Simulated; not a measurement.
SmSi2H2

```xyz
5
Lattice="0.0484 4.0168 -0.0113 4.0079 0.0484 -0.1292 2.1809 2.0460 -4.7342" Properties=species:S:1:pos:R:3 pbc="T T T"
H     1.7754    3.8706   -2.4954
H     3.7650    2.0845   -2.4636
Si    1.9299    1.8888   -0.9576
Si    4.2418    3.9948   -3.6451
Sm    2.2707    5.8358   -4.7411
```

Space group P1; a generated structure, not necessarily the stable one; computed pressure about 5 GPa in this cell; the SCF solution may not be the lowest one; no Hubbard U on the f states.

Computed with DFT, PAW plane waves, PBE, spin-orbit.

The density is the valence pseudo-density of a PAW calculation; it isn't the true density close to the nuclei.

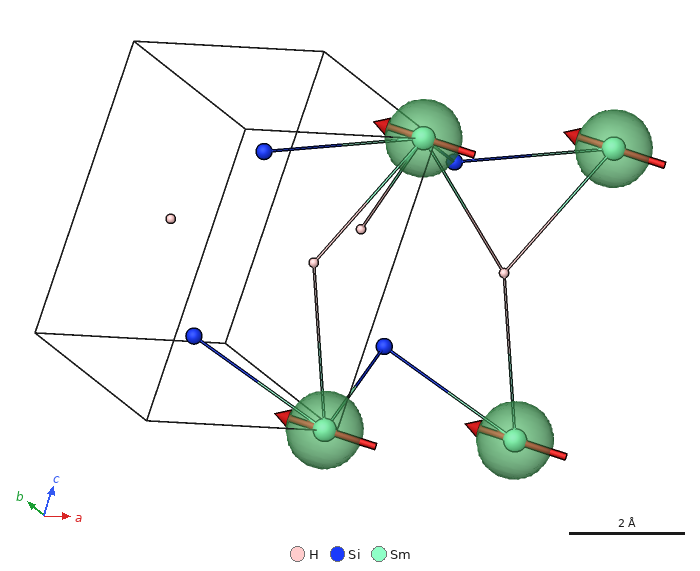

Figure 1. Isosurface of the size of the magnetisation density at 1 e/Å³ (green), with the spin moments of the magnetic sites as arrows; seen at an oblique angle.

> How are the spin moments arranged, and how large are they?

Spin moments: Sm 5.2 μB. There is one magnetic site in the cell, along [−1 1 0] of the cell.

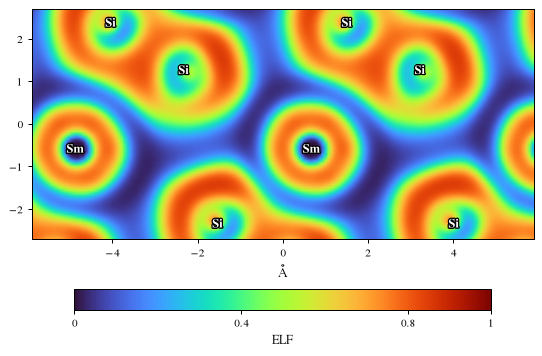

Figure 2. ELF on the (111) plane of the calculation cell.

> Interpret the plot.

Atoms in the plane: Si and Sm. Si–Si (2.05 Å): the ELF peaks at about 0.80 between the atoms. Sm–Si (2.81 Å): the ELF peaks at about 0.70 in the valence shell of Si, 0.9 Å from its nucleus, and drops to about 0.20 between the two atoms. The features right at Sm lie inside the PAW spheres, where the map follows smoothed inner orbitals and isn't to be read closely.

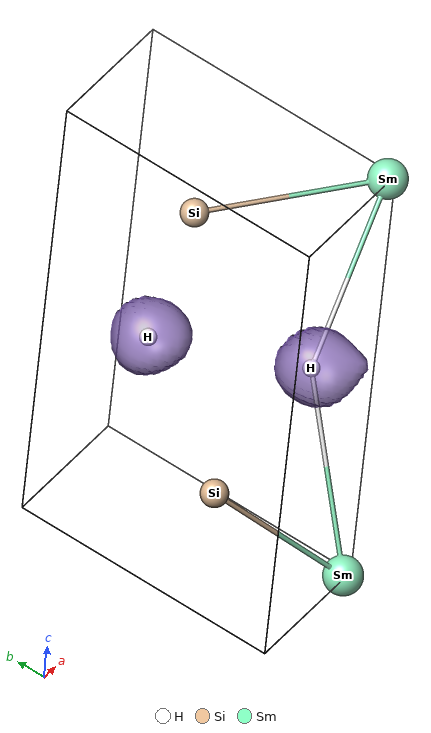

Figure 3. Isosurface of the electron localisation function at 0.9 (purple), seen at an oblique angle. Only the valence region is drawn (cores and ρ < 0.01 e/Å³ removed). Sticks mark near contacts.

> Identify the bonds, lone pairs and shells in this picture.

At this value the surface marks out two regions around hydrogen nuclei, counted in one cell of 5 atoms. Regions shared between cells count once. Profiles from the grid: Sm–H (2.75 Å): the ELF climbs to about 1 towards the hydrogen.

Time and hardware: the run behind this (5 atoms in its input) needed 3.4 min (wall time) on 2 threads of Arm Neoverse V1. Command: `dft run input.yaml --threads 2 --pin off --max-ram 5120MiB --backend cpu --events-out ev --progress --plain --runs-dir out`. The host was shared, and the program was a development build.
